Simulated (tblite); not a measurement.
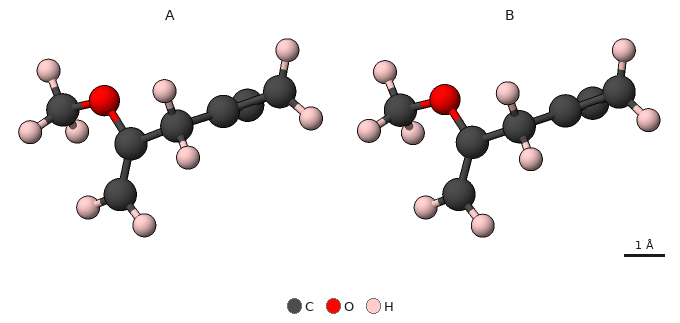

Two geometries of C7H10O, drawn at one scale. One is the start of a relaxation, the other its converged end. Style: ball-and-stick. Shown from a free direction.

These are results of GFN2-xTB geometry optimisation, gas phase (tblite), not measurements. 

Question: Which one is relaxed?

Answer: Structure A is the relaxed one. Over 66 geometry steps the energy falls by 0.280 eV. The atom that moves furthest after the best rigid fit is an H atom (0.18 Å). By element the largest moves are H 0.18 Å, C 0.14 Å, O 0.09 Å. Some distances before and after: C–C 1.435 → 1.502 Å, C–C 1.360 → 1.326 Å, C–O 1.431 → 1.405 Å, C–O 1.381 → 1.362 Å. Bond angles that change, for instance: H–C–H 119.1° → 113.3°, C–C–H 147.7° → 144.1°, C–C–O 113.9° → 110.3°.
